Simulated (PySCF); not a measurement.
# NMR shielding calculation of C$_{4}$H$_{10}$AlClO

The run: NMR shielding calculation of C$_{4}$H$_{10}$AlClO, SMILES [Cl][AlH2-][O+]1CCCC1. Method and program: GIAO PBE0/ANO-RCC-VDZP NMR shielding, non-relativistic, gas phase (PySCF 2.14.0).

The geometry comes from this level: GFN2-xTB. It belongs to a series of runs on one base structure; here: PBE0/ANO-RCC-VDZP; conv 1e-11. Figures and captions count atoms from 1; the log counts them from 0 in places.

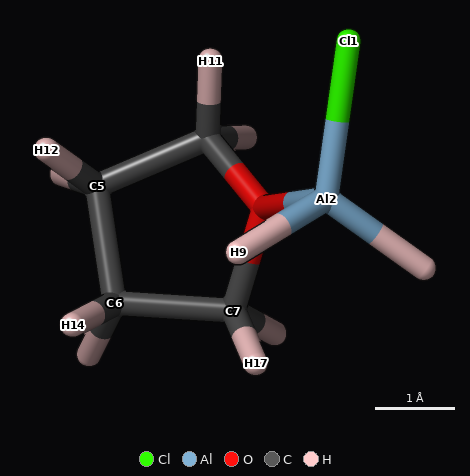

*The structure (stick view, seen at a tilt; atoms are numbered from 1 in the order of the input). Sticks mark near contacts.*

Bond lengths as drawn: Al–Cl 2.04 Å, Al–H 1.56 Å, Al–O 1.89 Å, C–C 1.53 to 1.54 Å, C–H 1.09 to 1.10 Å and C–O 1.42 Å.

Input file
```
{"job": {"kind": "nmr", "xc": "PBE0", "basis": "ANO-RCC-VDZP", "pop": true, "scf": {"conv": 1e-11}}, "charge": 0, "multiplicity": 1}
Cl     2.276954     2.608376     1.025162
Al     2.180624     0.584690     0.750490
O      0.624804     0.326184    -0.282426
C     -0.556262     1.066800    -0.540701
C     -1.679735     0.233739     0.084790
C     -1.102697    -1.195457     0.106701
C      0.290023    -1.032512    -0.507068
H      3.161538    -0.074133    -0.267117
H      1.795296    -0.279864     1.995264
H     -0.689439     1.161012    -1.625768
H     -0.437304     2.056042    -0.099436
H     -1.886000     0.578983     1.096315
H     -2.595504     0.302300    -0.498516
H     -1.021249    -1.558001     1.129573
H     -1.708174    -1.897669    -0.462662
H      0.279286    -1.229749    -1.585175
H      1.060843    -1.638711    -0.030411
```

The first line tells a small driver script what to run in PySCF; the rest is the geometry in Å.

Command:
```bash
OMP_NUM_THREADS=1 python <driver script> task.json out
```

Log
```
final grid: 133400 points
cycle   1  E = -935.3917696691  dE =  8.256e-01  |g| = 4.752e-01  |ddm| = 5.349e+00
cycle   2  E = -935.3771797804  dE =  1.459e-02  |g| = 5.784e-01  |ddm| = 8.719e-01
cycle   3  E = -935.4419357252  dE = -6.476e-02  |g| = 9.350e-02  |ddm| = 5.086e-01
cycle   4  E = -935.4434824935  dE = -1.547e-03  |g| = 2.893e-02  |ddm| = 9.904e-02
cycle   5  E = -935.4436850578  dE = -2.026e-04  |g| = 6.327e-03  |ddm| = 3.478e-02
cycle   6  E = -935.4436944129  dE = -9.355e-06  |g| = 1.386e-03  |ddm| = 7.070e-03
cycle   7  E = -935.4436949441  dE = -5.312e-07  |g| = 2.726e-04  |ddm| = 1.743e-03
cycle   8  E = -935.4436949659  dE = -2.177e-08  |g| = 5.755e-05  |ddm| = 3.529e-04
cycle   9  E = -935.4436949668  dE = -9.086e-10  |g| = 1.782e-05  |ddm| = 8.316e-05
cycle  10  E = -935.4436949669  dE = -7.685e-11  |g| = 3.322e-06  |ddm| = 2.260e-05
cycle  11  E = -935.4436949669  dE = -4.547e-13  |g| = 1.103e-06  |ddm| = 4.198e-06
converged SCF energy = -935.4436949669

GIAO shielding tensors (ppm)
atom      isotropic    diamagn.    paramagn.     s11        s22        s33       span
  0 Cl    1013.248    1160.762    -147.514    923.549   1044.735   1071.461    147.913
  1 Al     385.945     805.566    -419.621    356.131    396.398    405.306     49.175
  2 O      271.386     384.091    -112.705    199.253    277.660    337.243    137.990
  3 C      121.438     239.417    -117.979     76.811    112.578    174.926     98.115
  4 C      165.091     240.423     -75.332    136.838    177.609    180.826     43.988
  5 C      166.228     240.697     -74.469    139.147    178.186    181.351     42.204
  6 C      121.428     240.336    -118.908     76.828    114.382    173.074     96.246
  7 H       27.756      30.393      -2.636     23.535     26.459     33.276      9.741
  8 H       27.834      30.977      -3.143     23.762     27.158     32.582      8.820
  9 H       28.187      30.302      -2.115     22.646     27.183     34.733     12.087
 10 H       26.897      30.124      -3.227     21.082     28.598     31.012      9.930
 11 H       29.777      30.247      -0.470     25.084     27.699     36.549     11.465
 12 H       29.839      29.110       0.729     24.966     27.391     37.160     12.194
 13 H       29.778      30.351      -0.573     25.206     27.481     36.647     11.441
 14 H       29.927      29.303       0.624     25.051     27.376     37.354     12.304
 15 H       28.273      30.743      -2.471     22.602     27.230     34.986     12.383
 16 H       27.314      31.017      -3.703     22.277     27.114     32.553     10.276
```

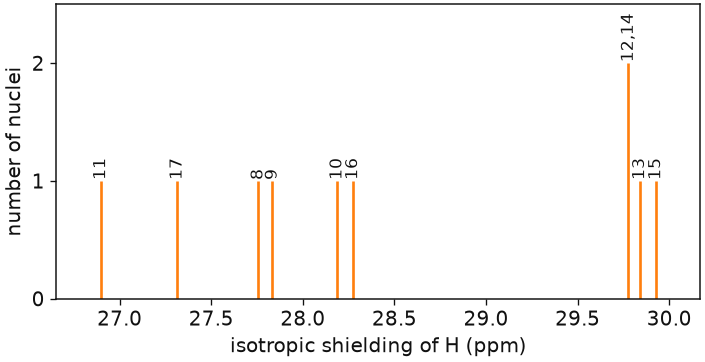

*Isotropic shieldings of the hydrogen nuclei in this fixed geometry, labelled by atom number; shielding grows to the right, so chemical shift grows to the left.*

The least shielded is H11 (26.9 ppm), the most shielded H15 (29.9 ppm).

Key numbers

```tsv
quantity	value
outcome	converged
total energy	−935.443695 hartree
HOMO	−7.28 eV
LUMO	−0.12 eV
dipole moment	6.67 D
isotropic shielding, Cl	1013.2 ppm
isotropic shielding, Al	385.9 ppm
isotropic shielding, O	271.4 ppm
isotropic shielding, C	121.4 to 166.2 ppm
isotropic shielding, H	26.9 to 29.9 ppm
hardware	1 CPU thread, shared host
wall time	44 s
peak memory	0.91 GiB
```

Notes

Settings chosen away from the usual ones: PBE0/ANO-RCC-VDZP; conv 1e-11.

Hardware: one thread of Arm Neoverse V1. The machine was shared with other jobs.
